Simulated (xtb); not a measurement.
**C2H11AlAsN (SMILES C[NH][AlH2-][AsH2+]C) at GFN0-xTB**

Aim: the vertical singlet–triplet gap of C2H11AlAsN at GFN0-xTB, from 2 runs. 

The calculation is run with xtb 6.7.1.

19 further runs of the same task are left out: 19 set aside as unsound or not needed.

### Step 1. The molecule

C2H11AlAsN: 16 atoms, total charge 0, spin state singlet. As SMILES, `C[NH][AlH2-][AsH2+]C`. The shape comes from GFN2-xTB, which is rough for such elements, and wasn't checked as a minimum. This is one conformer, not always the lowest.

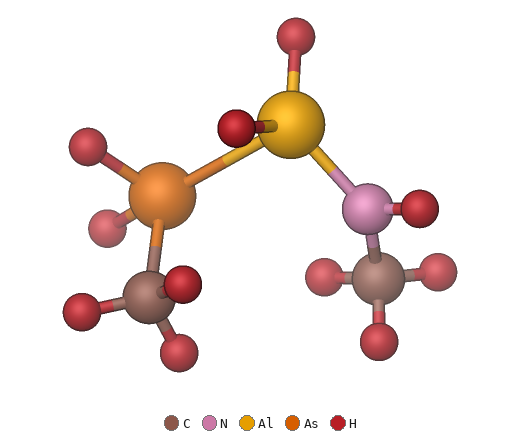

Viewed from a chosen angle; carbon brown, nitrogen pink, aluminium amber, arsenic orange, hydrogen red.

### Step 2. Energy and gradient at GFN0-xTB

Input file input.inp:

```
$chrg 0
$spin 0
$end
```

Input file in.coord:

```
$coord angs
    -1.2645700     1.2638900     1.1986900  C
     0.1912200     1.3360800     1.2115800  N
     1.5345900     0.1647700     1.0005200  Al
     0.1892700    -1.6518700    -0.3303700  As
    -0.2448900    -0.5603500    -1.8962400  C
    -1.6949000     1.5519100     2.1628300  H
    -1.5615400     0.2293800     0.9901500  H
    -1.6954200     1.9106200     0.4260300  H
     0.4623700     2.2859800     1.4563700  H
     2.4588200     0.3651700    -0.2498800  H
     2.0882100    -0.6994700     2.1661200  H
    -0.7840300    -2.7678200    -0.6267300  H
     1.2968700    -2.4250400    -0.9610700  H
     0.4197200     0.3061700    -1.8915900  H
    -0.1224900    -1.1067500    -2.8315900  H
    -1.2732200    -0.2026400    -1.8248200  H
$end
```

Run with:

```sh
$ xtb in.coord --grad -I input.inp --gfn0 --parallel 1 | tee in.out
```

Standard output:

```text
* xtb version 6.7.1
[...]
[WARNING] Please study the warnings concerning your input carefully
-1- prog_main_parseArguments: The use of '--gfn0' is discouraged, please use '--gfn 0' next time
########################################################################
[...]
          :  # basis functions                  54          :
[...]
          :  # electrons                        32          :
[...]
 Zeroth order Hamiltonian       ...        0 min,  0.000 sec (  8.500%)
[...]
         ::                     SUMMARY                     ::
         :::::::::::::::::::::::::::::::::::::::::::::::::::::
         :: total energy             -17.182790418652 Eh    ::
         :: gradient norm              0.026086225945 Eh/a0 ::
         :: HOMO-LUMO gap              5.136123154116 eV    ::
         ::.................................................::
         :: H0 energy                -17.257214610876 Eh    ::
         :: repulsion energy           0.182291830778 Eh    ::
         :: electrostat energy        -0.090174199889 Eh    ::
         :: -> Gsolv                   0.000000000000 Eh    ::
         ::    -> Gsasa                0.000000000000 Eh    ::
         ::    -> Gshift               0.000000000000 Eh    ::
         :: dispersion energy         -0.004866992749 Eh    ::
         :: short-range corr.         -0.012826445917 Eh    ::
         :: add. restraining           0.000000000000 Eh    ::
         :: total charge               0.000000000000 e     ::
         :::::::::::::::::::::::::::::::::::::::::::::::::::::
[...]
        16        2.0000           -0.4281232             -11.6498 (HOMO)
        17                         -0.2393741              -6.5137 (LUMO)
[...]
     #   Z          covCN         q      C6AA      α(0)
     1   6 C        3.692     0.084    21.632     6.732
     2   7 N        2.550    -0.895    45.647    10.114
     3  13 Al       3.391     0.345   138.150    22.888
     4  33 As       3.699    -0.044   238.006    28.029
     5   6 C        3.693    -0.378    32.223     8.215
     6   1 H        0.924     0.049     2.327     2.386
     7   1 H        0.924     0.075     2.032     2.229
     8   1 H        0.924     0.050     2.326     2.385
     9   1 H        0.863     0.341     0.602     1.216
    10   1 H        0.876    -0.034     3.728     3.023
    11   1 H        0.880    -0.035     3.768     3.039
    12   1 H        0.971     0.036     2.491     2.467
    13   1 H        0.972     0.031     2.569     2.505
    14   1 H        0.926     0.137     1.484     1.905
[...]
     #   Z sym  total        # sym  WBO       # sym  WBO       # sym  WBO
 ---------------------------------------------------------------------------
     1   6 C    3.945 --     2 N    0.986     8 H    0.984     6 H    0.984
                             7 H    0.969
     2   7 N    2.813 --     1 C    0.986     9 H    0.958     3 Al   0.824
     3  13 Al   2.973 --    11 H    0.885    10 H    0.882     2 N    0.824
                             4 As   0.257
     4  33 As   3.251 --     5 C    1.056    13 H    0.940    12 H    0.917
                             3 Al   0.257
     5   6 C    3.972 --     4 As   1.056    15 H    0.962    16 H    0.960
                            14 H    0.949
     6   1 H    0.990 --     1 C    0.984
     7   1 H    0.978 --     1 C    0.969
     8   1 H    0.990 --     1 C    0.984
     9   1 H    0.972 --     2 N    0.958
[...]
          | TOTAL ENERGY              -17.182790418652 Eh   |
          | GRADIENT NORM               0.026086225945 Eh/α |
          | HOMO-LUMO GAP               5.136123154116 eV   |
           -------------------------------------------------
[...]
```

Standard error:

```text
normal termination of xtb
```

Wall time 0.034 s (1 thread of Intel Xeon Platinum 8488C (Sapphire Rapids), shared host).

### Step 3. The triplet, same level

Input file input.xyz:

```xyz
16
C2H11AlAsN
C     -1.26457     1.26389     1.19869
N      0.19122     1.33608     1.21158
Al     1.53459     0.16477     1.00052
As     0.18927    -1.65187    -0.33037
C     -0.24489    -0.56035    -1.89624
H     -1.69490     1.55191     2.16283
H     -1.56154     0.22938     0.99015
H     -1.69542     1.91062     0.42603
H      0.46237     2.28598     1.45637
H      2.45882     0.36517    -0.24988
H      2.08821    -0.69947     2.16612
H     -0.78403    -2.76782    -0.62673
H      1.29687    -2.42504    -0.96107
H      0.41972     0.30617    -1.89159
H     -0.12249    -1.10675    -2.83159
H     -1.27322    -0.20264    -1.82482
```

Run with:

```sh
$ xtb input.xyz --uhf 2 --gfn 0 --grad > xtb.out
```

Standard output (excerpt; [...] marks lines left out):

```text
* xtb version 6.7.1
[...]
          :  # basis functions                  54          :
[...]
          :  # electrons                        32          :
[...]
 Zeroth order Hamiltonian       ...        0 min,  0.000 sec (  8.483%)
[...]
         ::                     SUMMARY                     ::
         :::::::::::::::::::::::::::::::::::::::::::::::::::::
         :: total energy             -16.994104825365 Eh    ::
         :: gradient norm              0.121379761475 Eh/a0 ::
         :: HOMO-LUMO gap              0.185305154673 eV    ::
         ::.................................................::
         :: H0 energy                -17.068529017588 Eh    ::
         :: repulsion energy           0.182291830778 Eh    ::
         :: electrostat energy        -0.090174199889 Eh    ::
         :: -> Gsolv                   0.000000000000 Eh    ::
         ::    -> Gsasa                0.000000000000 Eh    ::
         ::    -> Gshift               0.000000000000 Eh    ::
         :: dispersion energy         -0.004866992749 Eh    ::
         :: short-range corr.         -0.012826445917 Eh    ::
         :: add. restraining           0.000000000000 Eh    ::
         :: total charge               0.000000000000 e     ::
         :::::::::::::::::::::::::::::::::::::::::::::::::::::
[...]
        17        0.9728           -0.2393741              -6.5137 (HOMO)
        18        0.0268           -0.2325643              -6.3284 (LUMO)
[...]
          | TOTAL ENERGY              -16.994104825365 Eh   |
          | GRADIENT NORM               0.121379761475 Eh/α |
          | HOMO-LUMO GAP               0.185305154673 eV   |
           -------------------------------------------------
[...]
```

Standard error:

```text
normal termination of xtb
```

Wall time 0.034 s (1 thread of Intel Xeon Platinum 8488C (Sapphire Rapids), shared host).

### Step 4. Outcome

Level: GFN0-xTB.

| quantity | value |
| --- | --- |
| singlet: total energy | -17.18279 Eh |
| singlet: dipole moment | 3.71 D |
| singlet: HOMO energy | -11.65 eV |
| singlet: LUMO energy | -6.51 eV |
| singlet: HOMO–LUMO gap | 5.14 eV |
| singlet: dispersion energy | -12.78 kJ/mol |
| singlet: largest force on an atom | 0.721 eV/Å |
| singlet: mean polarisability (D4 model) | 101.1 bohr³ |
| triplet: total energy | -16.99410 Eh |
| triplet: dipole moment | 12.74 D |
| triplet: HOMO energy (partly filled) | -6.51 eV |
| triplet: LUMO energy | -6.33 eV |
| triplet: dispersion energy | -12.78 kJ/mol |
| triplet: largest force on an atom | 4.300 eV/Å |
| triplet: mean polarisability (D4 model) | 101.1 bohr³ |
| vertical energy of the triplet above the singlet | 5.134 eV |

In words: The method runs without spin polarisation, so open shells lack the exchange term that lowers high spin: such gaps come out too high and can have the wrong sign. The largest force (singlet) is 0.72 eV/Å: the shape isn't a stationary point for this species at this level. At this shape the triplet lies 5.13 eV (495 kJ/mol) above the singlet.
